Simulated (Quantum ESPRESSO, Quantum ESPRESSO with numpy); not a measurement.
# Band extrema and thermoelectric coefficients of CdF2 (invented, CdI2 type), part 5 of 6

Aim: where do the bands of CdF2 (invented, CdI2 type) have their extrema, how heavy are electrons and holes, and what Seebeck coefficient follows?

Quantum ESPRESSO 7.5; DFT PBE, scalar-relativistic, plane waves, GBRV ultrasoft pseudopotentials.

So far, gap on the ground-state mesh (eV): step 2 (a first look on a coarse mesh) 3.17; step 3 (relaxing the structure) 3.25. The relaxed cell has a = 3.547, c = 4.636 Å (conventional setting).

**7. Effective masses**

Central differences along 13 directions give the curvature at each extremum. Two step lengths are used, which the caption names.

File bands.in:

```
&control
  verbosity = 'high'
   calculation = 'bands'
   prefix = 'x'
   outdir = './tmp'
   pseudo_dir = './pseudo'
/
&system
  nbnd = 22
   ibrav = 0
   nat = 3
   ntyp = 2
   ecutwfc = 45.0
   ecutrho = 270.0
   occupations = 'fixed'
/
&electrons
  diago_full_acc = .true.
  diago_thr_init = 1.0d-9
   conv_thr = 1.0d-12
   mixing_beta = 0.7
   electron_maxstep = 100
/
ATOMIC_SPECIES
 Cd    112.4140  Cd.upf
 F      18.9984  F.upf
CELL_PARAMETERS angstrom
     3.546731474    0.000000000    0.000000000
    -1.773365737    3.071559557    0.000000000
     0.000000000    0.000000000    4.636120192
ATOMIC_POSITIONS crystal
 Cd     0.000000000   0.000000000   0.000000000
 F      0.333333333   0.666666667   0.216182014
 F      0.666666667   0.333333333   0.783817986
K_POINTS crystal
 159
   0.000000000  0.000000000  0.000000000 1
   0.004515839 -0.002257919  0.000000000 1
   0.000000000  0.003910831  0.000000000 1
   0.000000000  0.000000000  0.005902892 1
   0.003193180  0.001168785  0.000000000 1
   0.003193180 -0.004361965  0.000000000 1
   0.003193180 -0.001596590  0.004173975 1
   0.003193180 -0.001596590 -0.004173975 1
      [... 151 more points cut here ...]
```

The run is started by

```
$ OMP_NUM_THREADS=1 mpirun -n 4 pw.x -nk 4 -in bands.in > bands.out
```

The log of the run:

```text
[banner, memory and clock lines left out]
Program PWSCF v.7.5

     Atomic positions and unit cell read from directory:
     ./tmp/x.save/

     Message from routine setup:
     using ibrav=0 with symmetry is DISCOURAGED, use correct ibrav instead

     G-vector sticks info

     bravais-lattice index     =            0
     lattice parameter (alat)  =       6.7024  a.u.
     unit-cell volume          =     340.8306 (a.u.)^3
     number of atoms/cell      =            3
     number of atomic types    =            2
     number of electrons       =        26.00
     number of Kohn-Sham states=           22
     kinetic-energy cutoff     =      45.0000  Ry
     charge density cutoff     =     270.0000  Ry
     Exchange-correlation=  SLA  PW   PBX  PBC
                           (   1   4   3   4   0   0   0)

     celldm(1)=   6.702351  celldm(2)=   0.000000  celldm(3)=   0.000000
     celldm(4)=   0.000000  celldm(5)=   0.000000  celldm(6)=   0.000000

     crystal axes: (cart. coord. in units of alat)
               a(1) = (   1.000000   0.000000   0.000000 )
               a(2) = (  -0.500000   0.866025   0.000000 )
               a(3) = (   0.000000   0.000000   1.307153 )

     reciprocal axes: (cart. coord. in units 2 pi/alat)
               b(1) = (  1.000000  0.577350 -0.000000 )
               b(2) = (  0.000000  1.154701  0.000000 )
               b(3) = (  0.000000 -0.000000  0.765021 )

     PseudoPot. # 1 for Cd read from file:
     ./pseudo/Cd.upf
     Pseudo is Ultrasoft + core correction, Zval = 12.0
     Using radial grid of  889 points,  6 beta functions with:
                l(1) =   0
                l(2) =   0
                l(3) =   1
                l(4) =   1
                l(5) =   2
                l(6) =   2
     Q(r) pseudized with  6 coefficients,  rinner =    1.000   1.000   1.000
                                                       1.000   1.000

     PseudoPot. # 2 for F  read from file:
     ./pseudo/F.upf
     Pseudo is Ultrasoft, Zval =  7.0
     Using radial grid of  799 points,  4 beta functions with:
                l(1) =   0
                l(2) =   0
                l(3) =   1
                l(4) =   1
     Q(r) pseudized with  8 coefficients,  rinner =    0.950   0.950   0.950

     atomic species   valence    mass     pseudopotential
     Cd               12.00   112.41400     Cd( 1.00)
     F                 7.00    18.99840     F ( 1.00)

     12 Sym. Ops., with inversion, found

   Cartesian axes

     site n.     atom                  positions (alat units)
         1        Cd     tau(   1) = (   0.0000000   0.0000000   0.0000000  )
         2        F      tau(   2) = (  -0.0000000   0.5773503   0.2825829  )
         3        F      tau(   3) = (   0.5000000   0.2886751   1.0245699  )

   Crystallographic axes

     site n.     atom                  positions (cryst. coord.)
         1        Cd     tau(   1) = (  0.0000000  0.0000000  0.0000000  )
         2        F      tau(   2) = (  0.3333333  0.6666667  0.2161820  )
         3        F      tau(   3) = (  0.6666667  0.3333333  0.7838180  )

     number of k points=   159
                       cart. coord. in units 2pi/alat
        k(    1) = (   0.0000000   0.0000000   0.0000000), wk =   0.0125786
        k(    2) = (   0.0045158   0.0000000   0.0000000), wk =   0.0125786
        k(    3) = (   0.0000000   0.0045158   0.0000000), wk =   0.0125786
        k(    4) = (   0.0000000   0.0000000   0.0045158), wk =   0.0125786
        k(    5) = (   0.0031932   0.0031932   0.0000000), wk =   0.0125786
        k(    6) = (   0.0031932  -0.0031932   0.0000000), wk =   0.0125786
        [...]

                       cryst. coord.
        k(    1) = (   0.0000000   0.0000000   0.0000000), wk =   0.0125786
        k(    2) = (   0.0045158  -0.0022579   0.0000000), wk =   0.0125786
        k(    3) = (   0.0000000   0.0039108   0.0000000), wk =   0.0125786
        k(    4) = (   0.0000000   0.0000000   0.0059029), wk =   0.0125786
        k(    5) = (   0.0031932   0.0011688   0.0000000), wk =   0.0125786
        k(    6) = (   0.0031932  -0.0043620   0.0000000), wk =   0.0125786
        [...]

     Dense  grid:    25539 G-vectors     FFT dimensions: (  36,  36,  45)

     Smooth grid:    13867 G-vectors     FFT dimensions: (  30,  30,  40)

     Dynamical RAM for                 wfc:       0.58 MB

     Dynamical RAM for     wfc (w. buffer):       0.58 MB

     Dynamical RAM for           str. fact:       0.78 MB

     Dynamical RAM for           local pot:       0.00 MB

     Dynamical RAM for          nlocal pot:       0.90 MB

     Dynamical RAM for                qrad:       2.64 MB

     Dynamical RAM for          rho,v,vnew:       2.50 MB

     Dynamical RAM for           G-vectors:       1.57 MB

     Dynamical RAM for          h,s,v(r/c):       0.09 MB

     Dynamical RAM for          <psi|beta>:       0.01 MB

     Dynamical RAM for                 psi:       1.17 MB

     Dynamical RAM for                hpsi:       1.17 MB

     Dynamical RAM for                spsi:       1.17 MB

     Dynamical RAM for      wfcinit/wfcrot:       1.18 MB

     Dynamical RAM for           addusdens:      18.61 MB

     The potential is recalculated from file :
     ./tmp/x.save/charge-density

     negative rho (up, down):  2.247E-02 0.000E+00
     Starting wfcs are   17 randomized atomic wfcs +    5 random wfcs

     Band Structure Calculation
     Davidson diagonalization with overlap

     Computing kpt #:     1  of    40 on this pool

     Computing kpt #:     2  of    40 on this pool

     Computing kpt #:     3  of    40 on this pool

     Computing kpt #:     4  of    40 on this pool

     Computing kpt #:     5  of    40 on this pool

     Computing kpt #:     6  of    40 on this pool

     Computing kpt #:     7  of    40 on this pool

     Computing kpt #:     8  of    40 on this pool

     Computing kpt #:     9  of    40 on this pool

     Computing kpt #:    10  of    40 on this pool

     Computing kpt #:    11  of    40 on this pool

     Computing kpt #:    12  of    40 on this pool

     Computing kpt #:    13  of    40 on this pool

     Computing kpt #:    14  of    40 on this pool

     Computing kpt #:    15  of    40 on this pool

     Computing kpt #:    16  of    40 on this pool

[...]
Computing kpt #:    33  of    40 on this pool

     Computing kpt #:    34  of    40 on this pool

     Computing kpt #:    35  of    40 on this pool

     Computing kpt #:    36  of    40 on this pool

     Computing kpt #:    37  of    40 on this pool

     Computing kpt #:    38  of    40 on this pool

     Computing kpt #:    39  of    40 on this pool

     Computing kpt #:    40  of    40 on this pool

     ethr =  1.00E-09,  avg # of iterations = 36.3

     End of band structure calculation

          k = 0.0000 0.0000 0.0000 (  1729 PWs)   bands (ev):

   -18.5715 -18.0641  -3.7800  -3.7800  -3.4345  -2.8040  -2.8040   0.0144
     0.4950   0.4950   1.1298   1.6199   1.6199   4.9344  10.8067  14.5291
    16.5025  16.5025  21.1097  21.5426  22.1369  22.1369

          k = 0.0045 0.0000 0.0000 (  1729 PWs)   bands (ev):

   -18.5715 -18.0641  -3.7799  -3.7799  -3.4344  -2.8041  -2.8041   0.0142
     0.4949   0.4950   1.1298   1.6197   1.6198   4.9349  10.8071  14.5291
    16.5011  16.5026  21.1112  21.5338  22.1371  22.1460

          k = 0.0000 0.0045 0.0000 (  1729 PWs)   bands (ev):

   -18.5715 -18.0641  -3.7799  -3.7799  -3.4344  -2.8041  -2.8041   0.0142
     0.4949   0.4950   1.1298   1.6197   1.6198   4.9349  10.8071  14.5291
    16.5011  16.5026  21.1112  21.5338  22.1371  22.1460

          k = 0.0000 0.0000 0.0045 (  1729 PWs)   bands (ev):

   -18.5715 -18.0641  -3.7800  -3.7800  -3.4344  -2.8040  -2.8040   0.0144
     0.4950   0.4950   1.1296   1.6199   1.6199   4.9348  10.8058  14.5301
    16.5026  16.5026  21.1094  21.5433  22.1363  22.1363

     [... levels at further points cut ...]
          k = 0.0261-0.6034-0.0261 (  1735 PWs)   bands (ev):

   -18.2924 -18.2195  -3.4476  -3.4225  -2.8932  -2.6885  -2.6422  -0.9206
    -0.5059  -0.2896   0.4465   1.3572   1.6679   8.8144  10.7639  13.9919
    15.2614  16.1959  16.7716  17.6284  20.8666  24.2220

     XML data file, pseudopotentials, collected wavefunctions
```

Elapsed: 20 s, on 4 MPI ranks of Arm Neoverse V1, shared host; peak memory 0.09 GiB; 82 s of CPU time.

Numbers from this step:

```yaml
gap: 3.255 eV
least_direct_gap_at_the_extrema: 3.314 eV
```

Principal masses from central differences at 0.008 and 0.03 1/Å; none where several bands meet, where no mass tensor could be fitted or where the gap at the point is too small for a parabola; 0.04 and 0.08 1/Å away from Γ, extrapolated to zero step, since the plane-wave count jumps with k. Band extrema:

| band | point | k1 | k2 | k3 | valleys in the zone | degeneracy | E - E_VBM (eV) | direct gap there (eV) | m1 (m_e) | m2 (m_e) | m3 (m_e) | DOS mass of one valley (m_e) | conductivity mass (m_e) | non-parabolicity (1/eV) |
| --- | --- | --- | --- | --- | --- | --- | --- | --- | --- | --- | --- | --- | --- | --- |
| conduction | Γ | 0 | 0 | 0 | 1 | 1 | 3.255 | 3.314 | 0.471 | 0.471 | 0.642 | 0.522 | 0.517 | - |
| valence | A | 0 | 0 | -0.5 | 1 | 2 | 0 | 4.595 | - | - | - | - | - | - |
| valence | M | 0 | -0.5 | 0 | 3 | 1 | -0.0026 | 7.169 | 1.05 | 5.68 | 13.2 | 4.29 | 2.49 | - |

Cartesian directions of the cell. Directional masses, by row:

| band | point | branch from the edge | offset from the edge (eV) | m along 100 (m_e) | m along 010 (m_e) | m along 001 (m_e) | m along 110 (m_e) | m along 101 (m_e) | m along 011 (m_e) | m along 111 (m_e) |
| --- | --- | --- | --- | --- | --- | --- | --- | --- | --- | --- |
| conduction | Γ | 1 | 0 | 0.471 | 0.471 | 0.642 | 0.471 | 0.543 | 0.543 | 0.517 |
| valence | A | 1 | 0 | 4.44 | 4.44 | 12.4 | 4.44 | 7.3 | 13.8 | 4.47 |
| valence | A | 2 | 0 | 0.989 | 0.989 | 12.4 | 0.989 | 1.78 | 1.6 | 1.53 |
| valence | M | 1 | 0 | 1.05 | 8.52 | 7.43 | 1.87 | 1.84 | 13.1 | 2.72 |

The band alignment (eV, zero at the valence-band maximum):

|  | energy (eV) |
| --- | --- |
| conduction Γ | 3.25 |
| valence A | 0.00 |
| valence A | 0.00 |
| valence M | 0.00 |

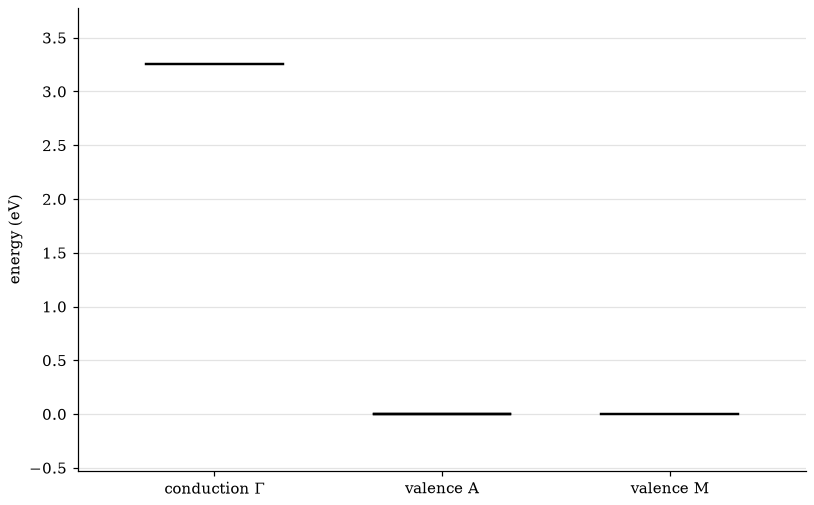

Band alignment.

The refined gap is 3.255 eV, within a few meV of the value on the ground-state mesh.

**8. Transport from the interpolated bands**

Boltzmann transport with one relaxation time: doping only moves the chemical potential, and τ drops out of the Seebeck and Hall coefficients.

This step: DFT PBE, scalar-relativistic, plane waves, GBRV ultrasoft pseudopotentials (Quantum ESPRESSO with numpy post-processing).

This step gave:

| Item | Value |
| --- | --- |
| hole density-of-states mass at 300 K | 18.1 m_e, all valleys |
| electron density-of-states mass at 300 K | 0.527 m_e, all valleys; rough where light |
| gap used | 3.255 eV |

(Part 5 of 6 ends here.)

[Launcher and loader lines and one remark on files are left out of these logs.]

[Logs are printed without paths, hosts, clocks, repeated set-up lines and the standing remarks that a program may print on its own settings, such as how far it seeks lower states.]

[Hosts, paths, dates, database ids (printed as entryN), source tags and the programs' standing remarks are cut or masked in the printed files.]
